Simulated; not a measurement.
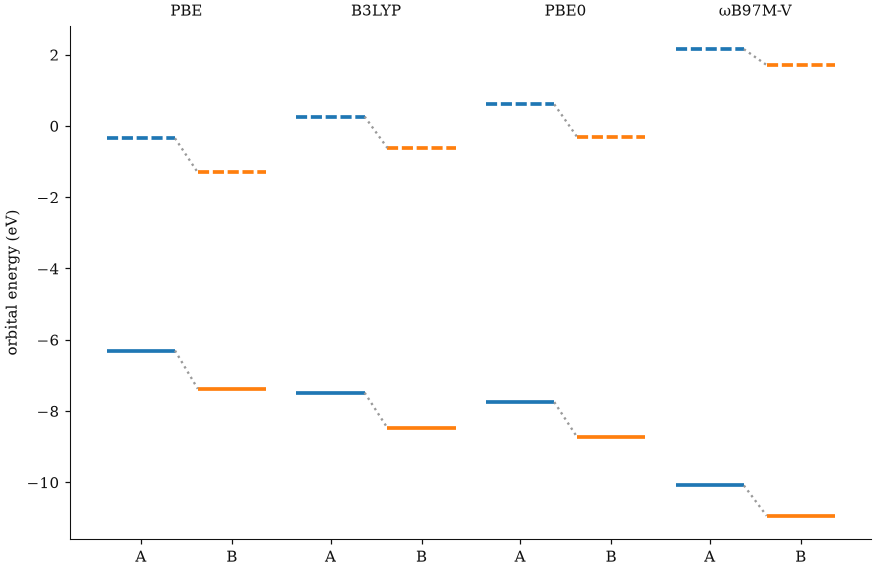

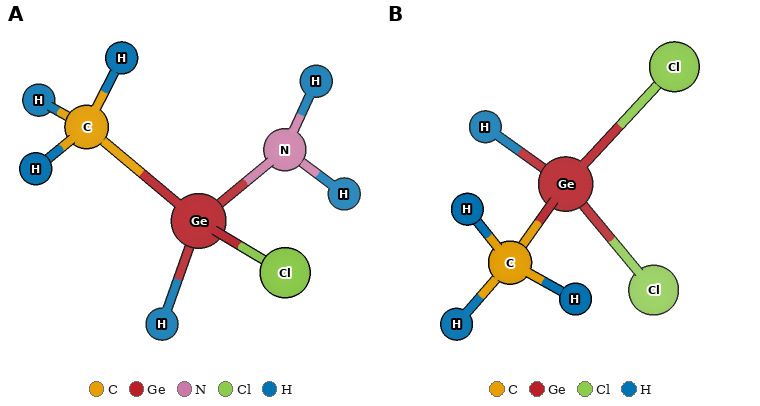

One change: A, CH₆ClGeN (SMILES [CH3][Ge@@H]([NH2])[Cl]), becomes B, CH₄Cl₂Ge (SMILES [CH3][GeH]([Cl])[Cl]). NH₂ on Ge is replaced by Cl. HOMO (solid) and LUMO (dashed) computed in def2-TZVPP at PBE0-D4/def2-TZVP geometries, both minima by their frequencies, gas phase. Empty levels above zero depend strongly on the basis.

Question: What does the change do to HOMO and LUMO?

Answer: PBE: the HOMO falls by 1.07 eV, the LUMO falls by 0.96 eV, and the separation goes from 5.96 to 6.07 eV. B3LYP: the HOMO falls by 0.99 eV, the LUMO falls by 0.88 eV, and the separation goes from 7.75 to 7.86 eV. PBE0: the HOMO falls by 0.98 eV, the LUMO falls by 0.91 eV, and the separation goes from 8.36 to 8.42 eV. ωB97M-V: the HOMO falls by 0.85 eV, the LUMO falls by 0.44 eV, and the separation goes from 12.24 to 12.65 eV.

Question: Do the functionals agree on the effect?

Answer: They agree on the direction for both levels; the HOMO shift lies between −1.07 and −0.85 eV and the LUMO shift between −0.96 and −0.44 eV, while the separations themselves differ by up to 6.6 eV between functionals.
